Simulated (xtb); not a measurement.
**GFN1-xTB run of C2H4GeO2 (SMILES O=[CH][GeH2][CH]=O)**

What is the vertical ionisation energy of C2H4GeO2 at GFN1-xTB? 

Program for the calculation: xtb 6.7.1.

16 further runs of the same task are left out: 16 set aside as unsound or not needed.

**1. The system as given**

The species is C2H4GeO2 (9 atoms), meant as a singlet with charge 0. As SMILES, `O=[CH][GeH2][CH]=O`. Geometry: a GFN2-xTB relaxation, a rough one for these elements and not checked as a minimum. This is one conformer, not always the lowest.

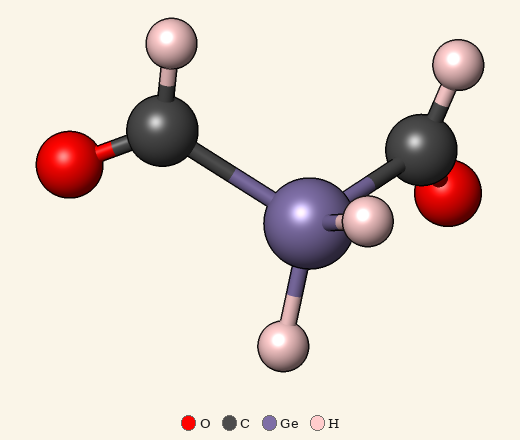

Viewed from a chosen angle; oxygen red, carbon dark grey, germanium purple, hydrogen pink.

**2. Energy and forces at GFN1-xTB**

struc.xyz reads:

```xyz
9

O      2.05190     1.66837    -0.08594
C      1.30371     0.98001     0.54189
Ge     0.31000    -0.57879    -0.24645
C     -1.67382    -0.26117    -0.29075
O     -2.29821    -0.14287    -1.30231
H      1.11901     1.18045     1.61706
H      0.82867    -0.90496    -1.61296
H      0.53649    -1.74543     0.68464
H     -2.17774    -0.19561     0.69481
```

The run is started by

```sh
xtb struc.xyz --uhf 0 --gfn 1 --json --grad | tee struc.out
```

Log:

```text
* xtb version 6.7.1
[...]
          :  # basis functions                  34          :
[...]
          :  # electrons                        28          :
[...]
          :  Hamiltonian                  GFN1-xTB          :
[...]
          :  net charge                          0          :
          :  unpaired electrons                  0          :
[...]
   *** convergence criteria satisfied after 12 iterations ***
[...]
         ::                     SUMMARY                     ::
         :::::::::::::::::::::::::::::::::::::::::::::::::::::
         :: total energy             -17.354032845304 Eh    ::
         :: gradient norm              0.017107102797 Eh/a0 ::
         :: HOMO-LUMO gap              2.620490315942 eV    ::
         ::.................................................::
         :: SCC energy               -17.493815898852 Eh    ::
         :: -> electrostatic           0.090480853574 Eh    ::
         :: repulsion energy           0.142484584302 Eh    ::
         :: dispersion energy         -0.002701530754 Eh    ::
         :: halogen bond corr.         0.000000000000 Eh    ::
         :: add. restraining           0.000000000000 Eh    ::
         :: total charge              -0.000000000000 e     ::
         :::::::::::::::::::::::::::::::::::::::::::::::::::::
[...]
        14        2.0000           -0.4369588             -11.8903 (HOMO)
        15                         -0.3406576              -9.2698 (LUMO)
[...]
     #   Z sym  total        # sym  WBO       # sym  WBO       # sym  WBO
 ---------------------------------------------------------------------------
     1   8      2.139 --     2      1.870     3      0.179
     2   6      3.766 --     1      1.870     6      0.917     3      0.854
     3  32      3.948 --     8      0.896     7      0.892     2      0.854
                             4      0.854     1      0.179     5      0.179
     4   6      3.766 --     5      1.870     9      0.918     3      0.854
     5   8      2.139 --     4      1.870     3      0.179
     6   1      1.016 --     2      0.917
     7   1      0.996 --     3      0.892
     8   1      0.995 --     3      0.896
     9   1      1.016 --     4      0.918
 ---------------------------------------------------------------------------
[...]
          | TOTAL ENERGY              -17.354032845304 Eh   |
          | GRADIENT NORM               0.017107102797 Eh/α |
          | HOMO-LUMO GAP               2.620490315942 eV   |
           -------------------------------------------------
[...]
```

Standard error:

```text
normal termination of xtb
```

Wall time 0.034 s (1 thread of Arm Neoverse N1, shared host).

**3. The doublet cation, same level**

struc.xyz reads:

```xyz
9

O      2.05190000     1.66837000    -0.08594000
C      1.30371000     0.98001000     0.54189000
Ge     0.31000000    -0.57879000    -0.24645000
C     -1.67382000    -0.26117000    -0.29075000
O     -2.29821000    -0.14287000    -1.30231000
H      1.11901000     1.18045000     1.61706000
H      0.82867000    -0.90496000    -1.61296000
H      0.53649000    -1.74543000     0.68464000
H     -2.17774000    -0.19561000     0.69481000
```

The run is started by

```sh
xtb struc.xyz --grad --gfn 1 --chrg 1 --uhf 1 > run.log 2> xtb.err
```

Log:

```text
* xtb version 6.7.1
[...]
          :  # basis functions                  34          :
[...]
          :  # electrons                        27          :
[...]
          :  Hamiltonian                  GFN1-xTB          :
[...]
          :  net charge                          1          :
          :  unpaired electrons                  1          :
[...]
   *** convergence criteria satisfied after 12 iterations ***
[...]
         ::                     SUMMARY                     ::
         :::::::::::::::::::::::::::::::::::::::::::::::::::::
         :: total energy             -16.811823351837 Eh    ::
         :: gradient norm              0.094459006673 Eh/a0 ::
         :: HOMO-LUMO gap              2.396079078636 eV    ::
         ::.................................................::
         :: SCC energy               -16.951606405385 Eh    ::
         :: -> electrostatic           0.188777059911 Eh    ::
         :: repulsion energy           0.142484584302 Eh    ::
         :: dispersion energy         -0.002701530754 Eh    ::
         :: halogen bond corr.         0.000000000000 Eh    ::
         :: add. restraining           0.000000000000 Eh    ::
         :: total charge               1.000000000000 e     ::
         :::::::::::::::::::::::::::::::::::::::::::::::::::::
[...]
        14        1.0007           -0.6487630             -17.6537 (HOMO)
        15                         -0.5607087             -15.2577 (LUMO)
[...]
     #   Z sym  total        # sym  WBO       # sym  WBO       # sym  WBO
 ---------------------------------------------------------------------------
     1   8      2.352 --     2      2.002     3      0.184
     2   6      3.723 --     1      2.002     6      0.869     3      0.669
     3  32      3.532 --     8      0.869     7      0.866     2      0.669
                             4      0.669     1      0.184     5      0.184
     4   6      3.723 --     5      2.003     9      0.870     3      0.669
     5   8      2.353 --     4      2.003     3      0.184
     6   1      0.986 --     2      0.869
     7   1      0.992 --     3      0.866
     8   1      0.995 --     3      0.869
     9   1      0.986 --     4      0.870
 ---------------------------------------------------------------------------
[...]
          | TOTAL ENERGY              -16.811823351837 Eh   |
          | GRADIENT NORM               0.094459006673 Eh/α |
          | HOMO-LUMO GAP               2.396079078636 eV   |
           -------------------------------------------------
[...]
```

Standard error:

```text
normal termination of xtb
```

Wall time 0.035 s (1 thread of Arm Neoverse N1, shared host).

**4. Results**

Level: GFN1-xTB.

| quantity | value |
| --- | --- |
| singlet C2H4GeO2: total energy | -17.35403 Eh |
| singlet C2H4GeO2: dipole moment | 4.75 D |
| singlet C2H4GeO2: HOMO energy | -11.89 eV |
| singlet C2H4GeO2: LUMO energy | -9.27 eV |
| singlet C2H4GeO2: HOMO–LUMO gap | 2.62 eV |
| singlet C2H4GeO2: dispersion energy | -7.09 kJ/mol |
| singlet C2H4GeO2: largest force on an atom | 0.449 eV/Å |
| doublet cation: total energy | -16.81182 Eh |
| doublet cation: HOMO energy (partly filled) | -17.65 eV |
| doublet cation: LUMO energy | -15.26 eV |
| doublet cation: dispersion energy | -7.09 kJ/mol |
| doublet cation: largest force on an atom | 2.578 eV/Å |
| vertical ionisation energy (to the doublet cation) | 14.754 eV |

In words: The vertical ionisation energy comes to 14.75 eV (1424 kJ/mol). The largest force (singlet C2H4GeO2) is 0.45 eV/Å: the shape isn't a stationary point for this species at this level. xTB total energies overstate such differences by several eV unless an empirical shift is taken off; none is applied here.
